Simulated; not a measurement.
# SiC: single-point calculation

The run: single-point calculation of SiC (disordered cell, 16 atoms in the cell). Method and program: DFT PBE, scalar-relativistic, plane waves, PAW, no spin polarisation.

It belongs to a series of runs on one base structure; here: last frame at 2880 K on a finer mesh. Figures and captions count atoms from 1; the log counts them from 0 in places.

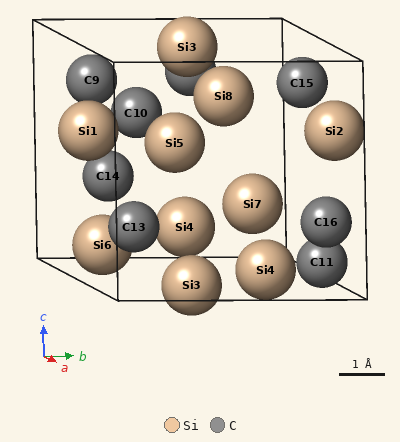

The structure (spheres-only view of the cell of the calculation, seen slightly off an axis; atoms are numbered from 1 in the order of the input). An atom can appear more than once, as a periodic image.

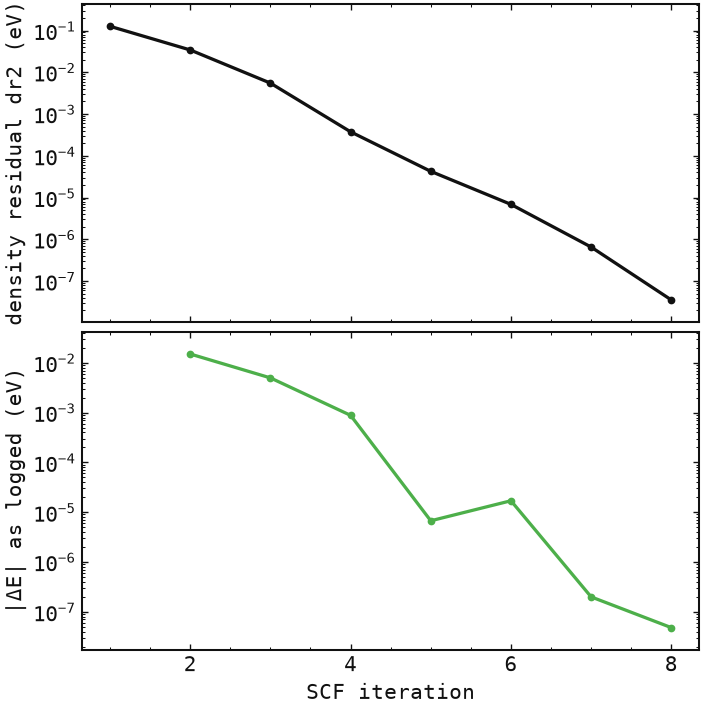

Convergence of the self-consistent field: density residual dr2 and size of the energy change against the SCF iteration. The residual falls at every step.

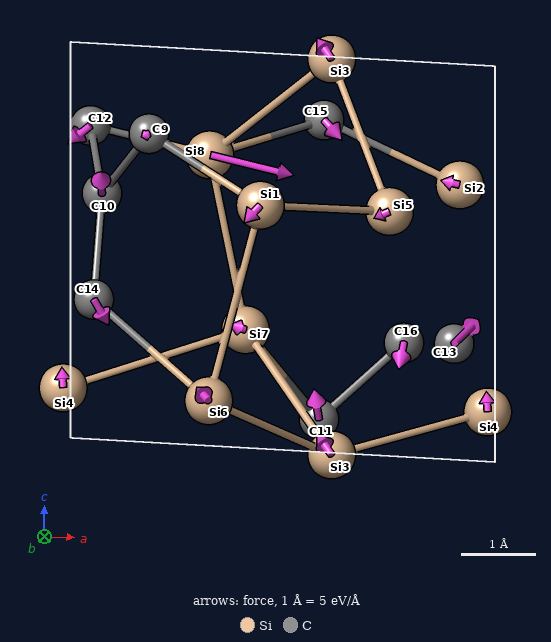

Forces on the atoms as pink arrows (ball-and-stick view of the cell of the calculation, along the b axis; atoms are numbered from 1 in the order of the input). The largest act on Si8 (6.01 eV/Å); C13 (4.06 eV/Å); C10 (3.11 eV/Å); C11 (2.65 eV/Å), among others. The geometry is not a stationary point of this energy.

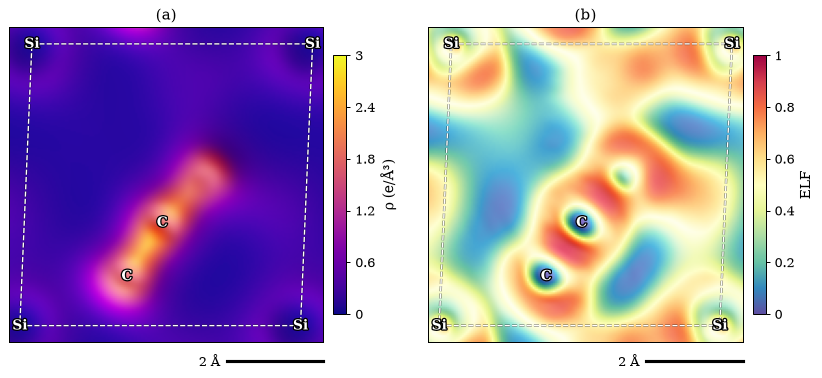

(a) valence charge density (pseudo); (b) electron localisation function on the (001) plane of the calculation cell. C–C (1.33 Å): ρ is about 2.3 e/Å³ halfway, a local maximum along the line; the ELF peaks at about 0.90 between the atoms (inside overlapping PAW spheres, so only a guide) (a double or triple bond). Away from the nuclei the density in this plane falls to 0.06 e/Å³ at its lowest. In a PAW calculation such maps are meaningful between the atoms, not at the nuclei.

These pictures come from the run below.

### The input
```yaml
crystal:
  lattice:
    - [5.818871, 0.123316, -0.163413]
    - [0.123316, 5.846649, -0.128639]
    - [-0.163413, -0.128639, 5.418129]
  atoms:
    - { symbol: Si, position: [0.4473249775, 0.071067676, 0.6147940102] }
    - { symbol: Si, position: [0.9172953223, 0.907782659, 0.6949392472] }
    - { symbol: Si, position: [0.6152975303, 0.4200322721, 0.9944887418] }
    - { symbol: Si, position: [0.9829018182, 0.5999736293, 0.1253503714] }
    - { symbol: Si, position: [0.7516164393, 0.3191954408, 0.6178864305] }
    - { symbol: Si, position: [0.3256601943, 0.1585899019, 0.1136001487] }
    - { symbol: Si, position: [0.4121421153, 0.7356126845, 0.2982926742] }
    - { symbol: Si, position: [0.3281848295, 0.6547158094, 0.7348308773] }
    - { symbol: C, position: [0.1847277593, 0.1720829407, 0.7794955404] }
    - { symbol: C, position: [0.0741739086, 0.3853382938, 0.6220541816] }
    - { symbol: C, position: [0.5853029673, 0.9544563007, 0.0834188652] }
    - { symbol: C, position: [0.0473572334, 0.6138478815, 0.7919616329] }
    - { symbol: C, position: [0.9037192059, 0.0999624247, 0.293235778] }
    - { symbol: C, position: [0.0548871522, 0.2732003516, 0.3530139116] }
    - { symbol: C, position: [0.5971758282, 0.8846872391, 0.8391853442] }
    - { symbol: C, position: [0.7855011619, 0.9098697708, 0.2880426664] }
basis:
  ecutwfc: 420
kpoints:
  mp_grid: { grid: [4, 4, 4] }
hamiltonian:
  xc: pbe
scf:
  occupations: { method: fermi_dirac, width: 0.2482 }
output:
  forces: true
  stress: true
  eigenvalues: true
  populations: true
  write_density: true
  write_potential: true
  elf: true
  volumetric_format: npy
```

Command:
```bash
dft run input.yaml --threads 2 --pin off --max-ram 5120MiB --backend cpu --events-out ev --progress --plain --runs-dir out
```

### The program's output
```
band count auto-derived: 51 (N_el = 64.0; filled up to band 32; 48 by the electrons, moments and atoms)
Engine: dft, x86_64-unknown-linux-gnu
Pseudopotentials: kind: paw
Pseudopotential: Si, paw, valence charge 4, recommended cutoff 420 eV (normal), Si.paw
Pseudopotential: C, paw, valence charge 4, recommended cutoff 420 eV (normal), C.paw
Functional definition: PBE
  parameter kappa = 0.804
  parameter beta = 0.06672455060314922
  exchange = pbe_x(kappa = kappa, mu = beta*pi^2/3)
  correlation = pbe_c(beta = beta)
Crystal: 16 atoms, lattice volume = 184.000 Å³
Basis set: ecut = 420 eV, 3595 PW (Γ), exchange–correlation on 80×80×80 points (8 copies of the dense FFT grid, shifted against one another)
Bands: 51, of which v1, the nominal top of the filled ones, is band 32 counted from 1 (31 counted from 0)
Symmetry: 1 space group operations
Space group: P1 (ITA 1), of the structure as read, at distance tolerance 5.7e-5 Å
k-points: 36 of 64 (time reversal used)
Non-local potential: Si, projectors of the file, l = 0: 2, l = 1: 2, l = 2: 2
Non-local potential: C, projectors of the file, l = 0: 2, l = 1: 2, l = 2: 1
PAW form: soft (Blöchl's): semilocal exchange-correlation on the pseudo side does not see the compensation charge
PAW one-centre angular grid: Si, 110 points (default); XC on 64 Gauss nodes
PAW one-centre angular grid: C, 110 points (default); XC on 64 Gauss nodes
Initial density: superposition of atomic densities (neutral atoms: chi_scale 0, normalization atom), corrected by the library's trained network
Initial wavefunctions: pseudopotential atomic-orbital guess
Functional: x = pbe(κ = 0.804, μ = 0.2195149727645171), c = pbe(β = 0.06672455060314922)
SCF iter   1: F=—  HF=-7077.022318 eV  |F-HF|=—  |Δ(HF+E_count)|=         —  Δρ=7.72e-3  dr2=1.26e-1  ethr=1.77e-3  ⟨swp⟩=7.4  Hψ=9069  notcnv=0
preconditioner: auto → Kerker (q_TF=auto, 2.288 Å⁻¹)  [metal: Δε(μ)=0.018 eV  Ē_g=10.744 eV  σ=0.248 eV  W_gap=0.02  n_scr=30 (ndim 8)  ℏωp=21.9 eV  f_vac=0.000  D(μ)=4.90/eV (n_scr^D=30)]
SCF iter   2: F=—  HF=-7077.007253 eV  |F-HF|=—  |Δ(HF+E_count)|=   1.51e-2  Δρ=4.00e-3  dr2=3.42e-2  ethr=1.97e-4  ⟨swp⟩=1.4  Hψ=2409  notcnv=0
SCF iter   3: F=—  HF=-7077.002257 eV  |F-HF|=—  |Δ(HF+E_count)|=   5.00e-3  Δρ=1.46e-3  dr2=5.50e-3  ethr=5.34e-5  ⟨swp⟩=2.6  Hψ=3083  notcnv=0
SCF iter   4: F=—  HF=-7077.001373 eV  |F-HF|=—  |Δ(HF+E_count)|=   8.84e-4  Δρ=3.56e-4  dr2=3.75e-4  ethr=8.59e-6  ⟨swp⟩=2.1  Hψ=3026  notcnv=0
SCF iter   5: F=—  HF=-7077.001380 eV  |F-HF|=—  |Δ(HF+E_count)|=   6.73e-6  Δρ=1.27e-4  dr2=4.24e-5  ethr=5.85e-7  ⟨swp⟩=2.0  Hψ=2749  notcnv=0
SCF iter   6: F=—  HF=-7077.001397 eV  |F-HF|=—  |Δ(HF+E_count)|=   1.70e-5  Δρ=4.98e-5  dr2=6.86e-6  ethr=6.63e-8  ⟨swp⟩=2.2  Hψ=3009  notcnv=0
SCF iter   7: F=—  HF=-7077.001397 eV  |F-HF|=—  |Δ(HF+E_count)|=   1.99e-7  Δρ=1.73e-5  dr2=6.52e-7  ethr=1.07e-8  ⟨swp⟩=2.2  Hψ=3058  notcnv=0
SCF iter   8: F=-7077.001397 eV  HF=-7077.001397 eV  |F-HF|=7.07e-9  |Δ(HF+E_count)|=   4.80e-8  Δρ=3.70e-6  dr2=3.53e-8  ethr=1.56e-10  ⟨swp⟩=13.4  Hψ=13961  notcnv=0
SCF 1 converged in 8 iterations: F = -7077.001397 eV  dr2 = 3.53e-8
  greatest PAW one-centre occupation: 0.698 electrons in one spin orbital (limit 2), on the C atom at site 12 (counted from 0), in its partial waves of l = 0
SCF converged after 8 iterations
Free energy (F): -7077.001397 eV
Harris-Foulkes:  -7077.001397 eV  (|F-HF|=7.07e-9)
Internal energy: -7076.008903 eV  (E = F + TS)
E sigma→0 (E₀):  -7076.505150 eV
Entropy (-TS):   -0.992494 eV (-62.031 meV/atom)
Fermi energy:    9.578696 eV
--- Per-component energies (eV) ---
  E_band       = 151.247815
  E_kinetic    = 1048.753183
  E_local      = -1227.483048  (includes V_loc(G=0)·N_el)
  E_nonlocal   = 421.128969
  E_hartree    = 416.047327
  E_xc         = -829.576661
  E_vxc        = -855.445603  (∫ρ·V_xc dr)
  E_paw        = -4891.184004  (= ΣΔE_a)
  E_vpaw       = -67.800330  (= ΣTr[D̂ρ^β])
  E_aug_tail   = 0.000110  (compensation charges beyond the density's cutoff)
  E_ewald      = -2013.694780
  E_smearing   = -0.992494  (= −TS)
  E_closure    = 0.000000  (closes the sum)
  Σ components = -7077.001397   (vs F -7077.001397, Δ=0.00e0)
--- Forces (eV/Å), atoms counted from 1 ---
  atom   1  Si    -1.15380005    -0.30849037    -1.31723564
  atom   2  Si    -1.39625701    -0.10175151     0.29331848
  atom   3  Si    -1.08770397     1.24202653     1.44386885
  atom   4  Si    -0.14108977     0.21597487     1.48005790
  atom   5  Si    -1.11439241     0.21932212    -0.53739699
  atom   6  Si    -0.86557718     1.51249761     0.90389727
  atom   7  Si    -1.14281617    -0.54693333     0.35742242
  atom   8  Si     5.87705104    -0.13224775    -1.26149153
  atom   9  C     -0.58379291    -0.32506936    -0.23968461
  atom  10  C     -0.21335759    -2.70332235     1.52942773
  atom  11  C     -0.45674518    -1.48660549     2.14512844
  atom  12  C     -1.58098805     0.75736890    -1.37050766
  atom  13  C      1.73983602     3.25930269     1.67310955
  atom  14  C      1.15057034     0.79673056    -1.84586582
  atom  15  C      1.32047039    -0.87894770    -1.39183780
  atom  16  C     -0.35137806    -1.51984778    -1.86226422
  max |Σ_I F_I| component: 5.36e-5 eV/Å
--- Stress (GPa, compression-positive) ---
        6.815392       2.378148      -4.465715
        2.378148       3.811860       0.818669
       -4.465716       0.818669       1.948171
  P = ⅓ Tr σ = 4.1918 GPa (41.918 kbar)
--- Band table (eV; the first three rows and the last of 36) ---
  k-point 0: bands = ["-8.5618", "-7.1149", "-6.3095", "-4.7503", "-3.0964", "-2.4743", "-1.9271", "-0.8188", "-0.6565", "-0.1798", "0.4490", "1.1276", "1.6815", "1.8556", "2.4364", "2.5162", "3.2159", "3.3765", "3.7625", "4.3082", "4.8308", "5.0112", "5.8500", "5.9878", "6.3500", "6.6516", "7.2181", "7.7510", "8.3092", "8.7668", "9.4026", "9.5747", "9.9675", "10.7632", "11.0050", "11.7185", "11.8793", "12.0031", "12.2480", "12.4698", "13.0944", "13.2109", "13.4793", "14.1669", "14.5473", "14.5559", "14.6981", "15.2989", "15.4574", "16.3492", "16.4634"]
  k-point 1: bands = ["-8.4225", "-7.3223", "-6.1415", "-4.8862", "-3.5150", "-2.3497", "-1.8405", "-0.9402", "-0.2191", "0.0858", "0.2986", "1.1633", "1.2789", "2.1265", "2.2652", "2.6532", "2.8310", "3.5178", "4.0942", "4.2065", "4.5513", "5.1282", "5.6571", "6.1724", "6.3773", "7.1252", "7.6892", "8.1819", "8.4768", "8.9345", "9.3350", "9.6231", "9.9443", "10.5237", "10.6936", "11.2000", "11.6034", "11.8541", "12.1055", "12.3903", "12.6933", "13.3123", "13.6590", "14.0114", "14.2275", "14.4539", "14.8906", "15.1393", "15.4102", "15.9054", "16.2057"]
  k-point 2: bands = ["-8.2055", "-7.6013", "-5.9004", "-5.1491", "-3.6774", "-2.4571", "-1.5129", "-1.2220", "-0.2060", "0.1792", "0.6740", "0.9729", "1.5356", "2.1328", "2.4085", "2.6535", "2.6785", "3.1598", "3.7065", "4.3108", "4.8693", "4.9846", "5.6659", "6.5067", "6.7561", "7.1106", "7.9608", "8.4793", "8.8033", "9.0383", "9.3110", "9.7144", "9.9443", "10.4030", "10.6425", "11.0705", "11.3593", "11.6119", "11.7976", "12.4416", "12.7294", "12.8181", "13.1213", "13.6278", "14.2815", "14.3236", "14.7193", "15.1174", "15.1469", "15.5584", "15.8354"]
  k-point 35: bands = ["-8.1192", "-7.2334", "-6.3919", "-5.2209", "-3.9846", "-2.7719", "-2.0139", "-1.0277", "-0.4505", "0.5576", "0.8671", "1.6139", "1.7513", "2.1396", "3.0353", "3.2404", "3.5939", "3.8017", "4.2527", "4.4409", "4.7774", "5.3730", "5.7247", "5.8244", "6.2741", "6.6231", "7.0253", "7.4050", "7.7382", "8.1720", "8.4077", "9.1159", "9.4684", "10.1957", "10.7182", "11.0769", "11.4503", "11.7121", "12.2132", "12.3853", "12.6313", "12.9666", "13.1949", "13.8829", "14.3801", "14.4825", "14.6032", "14.9349", "15.4749", "15.6598", "15.9412"]
--- Löwdin populations: 16 sites ---
  site symbol       q [e]
     0     Si      3.4411
     1     Si      3.2419
     2     Si      3.9755
     3     Si      3.5082
     4     Si      3.5952
     5     Si      3.3447
     6     Si      3.8506
     7     Si      3.3370
     8      C      4.5873
     9      C      4.1959
    10      C      4.2587
    11      C      4.6887
    12      C      4.0911
    13      C      4.2444
    14      C      4.5457
    15      C      4.2879
  spilling = 0.012598 (of n_electrons = 64.000000)
```

### File populations.tsv
```
# site	symbol	l	j	q
# orbitals = lowdin
# n_electrons = 64.000000
# spilling = 0.012598
0	Si	0_3S	-	1.134315
0	Si	1_3P	-	2.306814
1	Si	0_3S	-	1.191578
1	Si	1_3P	-	2.050278
2	Si	0_3S	-	1.311568
2	Si	1_3P	-	2.663918
3	Si	0_3S	-	1.291615
3	Si	1_3P	-	2.216548
4	Si	0_3S	-	1.272261
4	Si	1_3P	-	2.322937
5	Si	0_3S	-	1.101065
5	Si	1_3P	-	2.243607
6	Si	0_3S	-	1.362011
6	Si	1_3P	-	2.488570
7	Si	0_3S	-	1.133542
7	Si	1_3P	-	2.203480
8	C	0_2S	-	1.218170
8	C	1_2P	-	3.369089
9	C	0_2S	-	1.037330
9	C	1_2P	-	3.158586
10	C	0_2S	-	1.072927
10	C	1_2P	-	3.185739
11	C	0_2S	-	1.152137
11	C	1_2P	-	3.536557
12	C	0_2S	-	0.989449
12	C	1_2P	-	3.101622
13	C	0_2S	-	1.074359
13	C	1_2P	-	3.170019
14	C	0_2S	-	1.144076
14	C	1_2P	-	3.401653
15	C	0_2S	-	1.101638
15	C	1_2P	-	3.186258
```

### Key numbers

| quantity | value |
| --- | --- |
| outcome | converged |
| electrons treated | 64 |
| free energy | −7077.0014 eV |
| Fermi energy | 9.579 eV |
| gap on the k-point mesh | none (metallic) |
| pressure | 4.19 GPa |
| largest force (length of the vector) | 6.012 eV/Å |
| hardware | 2 threads of Intel Xeon @ 2.50GHz (Skylake/Cascade Lake), 189 GiB of memory available, shared host |
| wall time | 46 s (CPU time 88 s) |
| peak memory | 0.58 GiB |
